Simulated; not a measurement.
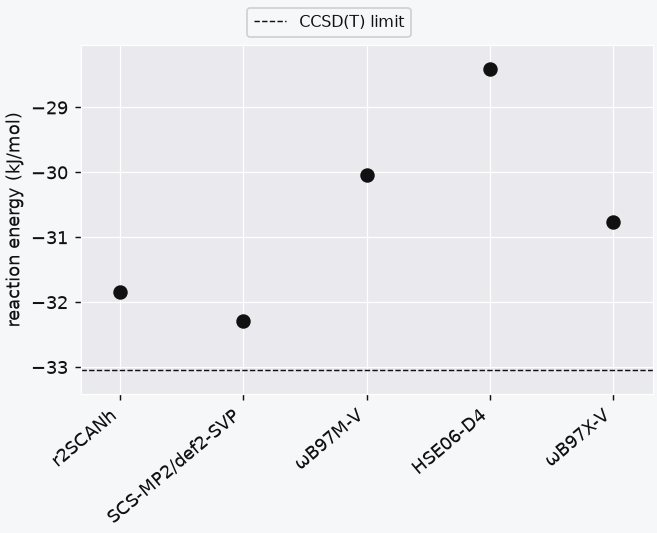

Electronic reaction energy of AlNH₂Cl₂ ([NH2][Al]([Cl])[Cl]) + BH₃O (BO) → AlBH₂OCl₂ (B[O][Al]([Cl])[Cl]) + NH₃ (N) (SMILES in brackets) at several levels (functionals in def2-TZVPP unless a basis is named), isolated molecules at PBE0-D4 triple-zeta geometries, minima by their frequencies, no zero-point or thermal terms. The line is frozen-core CCSD(T) at the basis limit (MP2 extrapolated from triple and quadruple zeta, plus CCSD(T) less MP2 in a smaller set). No dispersion term is added to r2SCANh. The distance of SCS-MP2/def2-SVP to the limit includes basis error.

**Which level comes closest to the line (CCSD(T) limit), and which misses most?**

Closest SCS-MP2/def2-SVP (−32.3 kJ/mol), against −33.0 kJ/mol; farthest HSE06-D4 (−28.4 kJ/mol).

**What range do the values span, the line included?**

From −33.0 kJ/mol (CCSD(T) limit) to −28.4 kJ/mol (HSE06-D4).

Caveats: one conformer of each flexible molecule.
